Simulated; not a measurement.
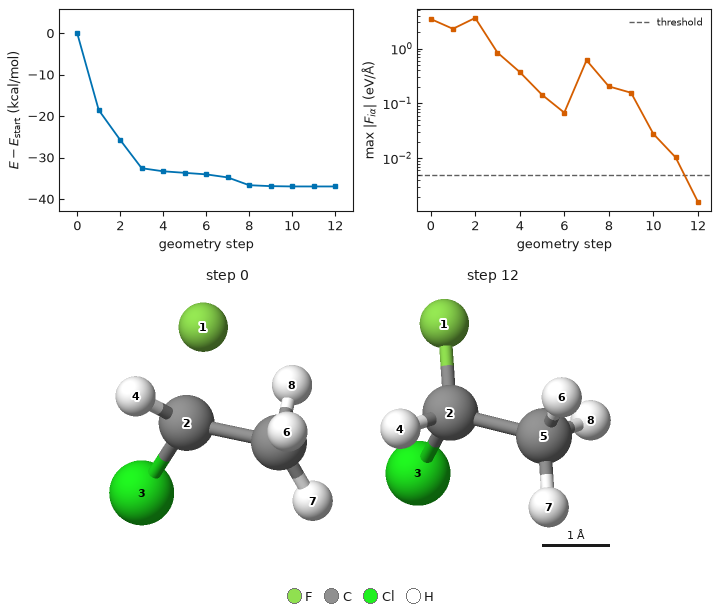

First and last geometry of a relaxation of C₂H₄ClF (started from a transition state, displaced along its imaginary mode), with the history of the run. The picture is a ball-and-stick view, seen at a tilt.

Computed with RKS PBE0-D4/def2-TZVP.

Input file:
```yaml
crystal:
  periodic: [false, false, false]
  atoms:
    - {symbol: F, position_ang: [-1.027677, -0.897159, 1.042200]}
    - {symbol: C, position_ang: [0.253161, -0.594720, 0.120959]}
    - {symbol: Cl, position_ang: [0.301759, -1.743366, -1.127594]}
    - {symbol: H, position_ang: [0.976103, -0.821954, 0.935348]}
    - {symbol: C, position_ang: [-0.020886, 0.829382, -0.242732]}
    - {symbol: H, position_ang: [0.582217, 1.550163, 0.313865]}
    - {symbol: H, position_ang: [-0.175079, 1.054955, -1.294840]}
    - {symbol: H, position_ang: [-0.889397, 0.622600, 0.252795]}
basis:
  gaussian: {orbitals: def2-TZVP}
hamiltonian: {xc: pbe0, dispersion: d4}
relax: {f_tol: 0.005, max_steps: 200}
```

Run as
```bash
dft run in.yaml --threads 2 --pin off --events-out ev --progress --plain --max-ram 4352MiB
```

Question: Read the history and describe the run.

Answer: It converged. The energy falls by 37.0 kcal/mol in 12 geometry steps. The largest force component goes from 3.5 to 0.0016 eV/Å. The largest move after the best rigid fit is that of H8, 0.81 Å. By element the largest moves are H 0.81 Å, F 0.55 Å, Cl 0.45 Å, C 0.15 Å. Some distances before and after: F1–C2 1.606 → 1.363 Å, C2–Cl3 1.697 → 1.783 Å, C5–H8 1.021 → 1.090 Å, C2–H4 1.112 → 1.091 Å. Among the angles between lasting bonds that change: C2–C5–H8 81.1° → 110.0°, C2–C5–H7 117.3° → 110.2°, Cl3–C2–C5 118.1° → 111.2°. The run took 36 s on 2 threads of Arm Neoverse V2, on a shared host.

```
step  E − E(0), kcal/mol  largest force component, eV/Å
   0                0.00                         3.4817
   1              -18.53                         2.3000
   2              -25.75                         3.6326
   3              -32.57                         0.8473
   4              -33.31                         0.3748
   5              -33.69                         0.1441
   6              -34.05                         0.0679
   7              -34.79                         0.6134
   8              -36.67                         0.2047
   9              -36.90                         0.1567
  10              -36.97                         0.0279
  11              -36.97                         0.0104
  12              -36.97                         0.0016
```
